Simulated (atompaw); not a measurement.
**Pseudopotential generation, with input and output: Ir**

System: iridium (Ir, Z = 77), core [Xe], reference valence 4f14 5d8 6s1 6p0, valence charge 23.
Method: PAW (atompaw) potential, PBEsol, scalar-relativistic, made with atompaw 4.2.0.5.

**The input**
```
Ir 77
GGA-PBESOL scalarrelativistic loggrid 2001 logderivrange -6 5 276
6 6 5 4 0 0
6 0 1
6 1 0
5 2 8
0 0 0
c
c
c
c
c
v
c
c
c
c
v
c
c
v
v
3
3.00 2.40 2.30 1.32
y
0.2
n
y
1.6
n
y
1.95
n
y
-1.85
n
custom rrkj gramschmidtortho besselshape
4 0 troulliermartins
2.65
2.65
3.00
3.00
3.00
3.00
0.45
0.45
```

The lines that ask for output files, and the closing END, are left off the end of the input.

Launched with:
```bash
atompaw < Ir.input > Ir.log
```

**Output**
```
 Completed calculations for Ir (AE)

 Exchange-correlation type: GGA, Perdew-Burke-Ernzerhof modified (PBEsol)

 Radial integration grid is logarithmic
 r0 =   8.9017562E-05 h =   6.8543523E-03   n =      2001 rmax =   8.0000000E+01

 Scalar relativistic calculation

 AEatom converged in  32 iterations
   nz     =  77.00
   delta  =       1.055836060527E-14

 All Electron Orbital energies:
  n  l      occupancy      energy
  1  0      2.0000000E+00 -5.5938968E+03
  2  0      2.0000000E+00 -9.7841349E+02
  3  0      2.0000000E+00 -2.2867987E+02
  4  0      2.0000000E+00 -4.8607299E+01
  5  0      2.0000000E+00 -7.0179491E+00
  6  0      1.0000000E+00 -4.1069065E-01
  2  1      6.0000000E+00 -8.4997389E+02
  3  1      6.0000000E+00 -1.9113236E+02
  4  1      6.0000000E+00 -3.6293637E+01
  5  1      6.0000000E+00 -3.8457850E+00
  6  1      0.0000000E+00 -6.3027440E-02
  3  2      1.0000000E+01 -1.4981302E+02
  4  2      1.0000000E+01 -2.1180586E+01
  5  2      8.0000000E+00 -4.0013593E-01
  4  3      1.4000000E+01 -4.3802914E+00

 Total energy
   Total                    :   -35645.03028678757983

 ---
 Completed calculations for Ir (SC)

 Exchange-correlation type: GGA, Perdew-Burke-Ernzerhof modified (PBEsol)

 Radial integration grid is logarithmic
 r0 =   8.9017562E-05 h =   6.8543523E-03   n =      2001 rmax =   8.0000000E+01

 Scalar relativistic calculation

 SCatom converged in   6 iterations
   nz     =  77.00
   delta  =       9.416813584207E-15

 Valence Electron Orbital energies:
  n  l      occupancy      energy
   6  0      1.0000000E+00 -4.1069065E-01
   6  1      0.0000000E+00 -6.3027440E-02
   5  2      8.0000000E+00 -4.0013592E-01
   4  3      1.4000000E+01 -4.3802914E+00

 Total energy
   Total                    :   -35645.03028669304331
   Valence                  :    -1188.63440196209535

 PAW parameters:
       lmax =            3
         rc =    3.0004531354478630
        irc =         1522
   rc_shape =    2.4094940126669186
    rc_vloc =    2.3124073096251236
    rc_core =    1.3271821289070915
   Vloc: Norm-conserving Troullier-Martins with l= 4;e=   0.0000E+00
   Projector type: RRKJ pseudization + Gram-Schmidt ortho.
   Bessel compensation charge shape zeroed at   2.4095E+00

 Number of basis functions     8
 No.   n  nodes  l      Energy         Cp coeff         Occ
  1    6    5    0   -0.4106906E+00  0.1000000E+01  0.1000000E+01
  2  999    6    0    0.2000000E+00  0.2530116E-02  0.0000000E+00
  3    6    4    1   -0.6302744E-01  0.1000000E+01  0.0000000E+00
  4  999    5    1    0.1600000E+01  0.4599752E-01  0.0000000E+00
  5    5    2    2   -0.4001359E+00  0.1000000E+01  0.8000000E+01
  6  999    3    2    0.1950000E+01 -0.8954471E+00  0.0000000E+00
  7    4    0    3   -0.4380291E+01  0.1000000E+01  0.1400000E+02
  8  999    1    3   -0.1850000E+01  0.1181252E-01  0.0000000E+00

 Eigenvalues of overlap operator (in the basis of projectors):
    1        1.54352988E-02
    2        2.75245627E-02
    3        1.18149466E+00
    4        1.18939141E+00
    5        1.72669609E+00
    6        8.33958053E+00
    7        8.80006900E+02
    8        1.05982928E+03

 Orbital leakage outside PAW augmentation regions
   orb  is_core?  %out_of_sphere
   1 0    T           0.00
   2 0    T           0.00
   3 0    T           0.00
   4 0    T           0.00
   5 0    T           0.00
   6 0    F          42.96
   2 1    T           0.00
   3 1    T           0.00
   4 1    T           0.00
   5 1    T           0.08
   6 1    F          83.14
   3 2    T           0.00
   4 2    T           0.00
   5 2    F           8.45
   4 3    F           0.00

 Summary of PAW energies
   Total valence energy     :  -1188.63441060788000
   Smooth energy            :    743.07793555752073
   One center               :  -1931.71234616540073
   Smooth kinetic           :    994.32575484448103
   Vloc energy              :   -257.58669429939772
   Smooth exch-corr         :    -62.90735108796906
   One-center xc            :   -619.35950400021488
```

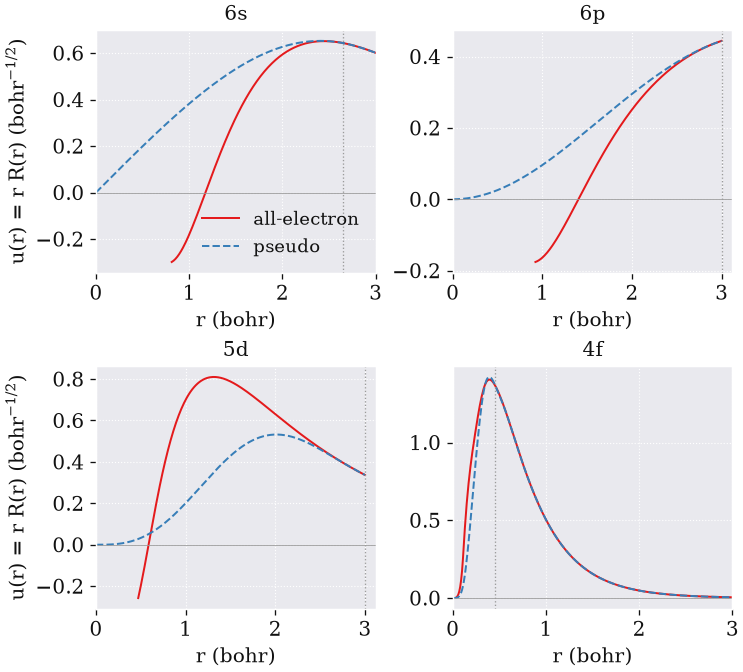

*All-electron valence functions (solid) with their pseudo partners (dashed). Dotted lines mark the matching radii. The innermost oscillations of some all-electron curves aren't drawn.*

Pseudo-waves: 6s has no node; 6p has no node; 5d has no node; 4f has no node.

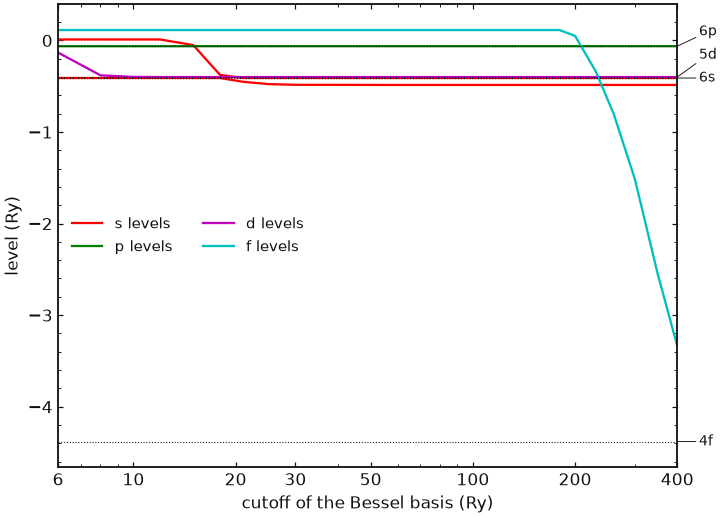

*The pseudo-atom Hamiltonian at the reference potential is diagonalised in spherical Bessel functions (20 bohr box) up to the cutoff. Curves: the lowest levels of each channel that holds a bound state. Dotted lines: the all-electron valence levels.*

- Ghost states: ghost state below the valence levels: s at -6.6 eV. A ghost is a state of the pseudo-atom that lies below a valence level of its channel, or is bound in a channel without one, and matches no all-electron valence level; bound levels above the valence ones can be real empty states. Not every valence level is met: 4f ends 1.043 Ry too high at the highest cutoff, where a miss can come from the basis as well as from the potential. In Ry: s -0.49.
- All-electron valence levels: 6s: -0.41 Ry; 6p: -0.06 Ry; 5d: -0.40 Ry; 4f: -4.4 Ry.

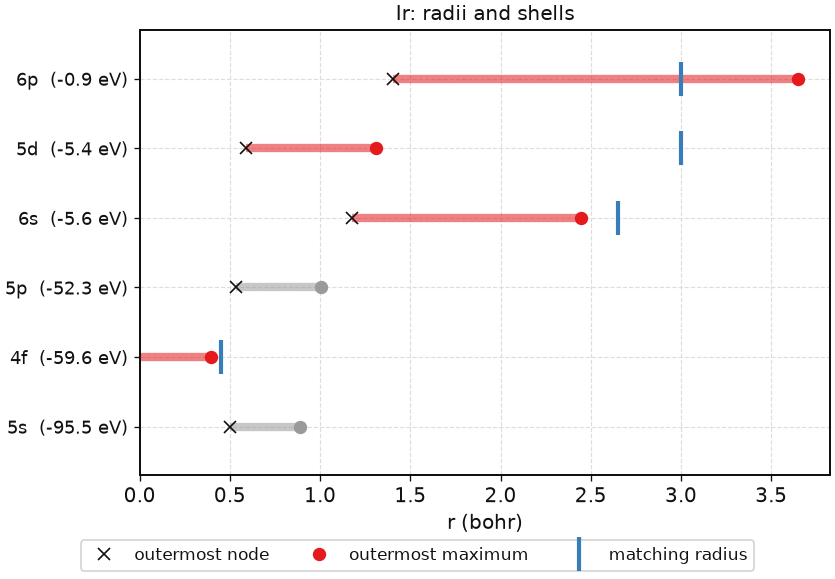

*Outer shells of the all-electron reference atom: each bar runs from the outermost node (or the nucleus) to the outermost maximum of u(r); the tick is the radius chosen for the pseudo-wave. Shells without a tick have no pseudo-wave of their own. Levels, nodes and maxima are from ld1.x, scalar-relativistic.*

- Radii against the shells: 4f: 0.45 bohr, outside the maximum; 6s: 2.65 bohr, outside the maximum; 5d: 3.00 bohr, outside the maximum; 6p: 3.00 bohr, between node and maximum.

**Results in brief**

- outcome: generated, with a ghost state; 4f isn't converged at 400 Ry in the Bessel test
- ghost test: ghost state below the valence levels: s at -6.6 eV (spherical-Bessel basis up to 400 Ry, 20 bohr box)
- lowest eigenvalue of the overlap operator S in a Bessel basis (separate test): 0.31 (s channel)
- overlap eigenvalues printed by atompaw (projector basis): 0.0154, 0.0275, 1.18, 1.19, 1.73, 8.34, 880, 1.06e+03
- share of each valence orbital outside the PAW sphere: 6s 43 %, 6p 83 %, 5d 8 %, 4f 0 %
- clearest signs, in the scattering phases, of states that the all-electron atom lacks: p near 2.8 Ry
- range over which the phases arctan(r u′/u) at the test radius agree within 0.05 rad (a looser test near the poles than one of phase shifts): p: between about -3.8 and 2.7 Ry; d: over the whole range computed; f: up to about 3.7 Ry; s: not judged, the stored energies step over a narrow level
- valence energy, all-electron and PAW: −1188.6344 and −1188.6344 Ry
- hardware: 1 CPU thread, shared host
- wall time: 9.5 s

**Remarks**

The potential has a bound ghost state, so it can't be used as it stands. In the spherical-Bessel test 4f stands at −3.337 Ry at the top cutoff of 400 Ry, still falling, against −4.380 Ry all-electron. So the potential is too hard for plane waves up to 400 Ry. No cutoff can be given, and the f channel can't be judged for ghost states.
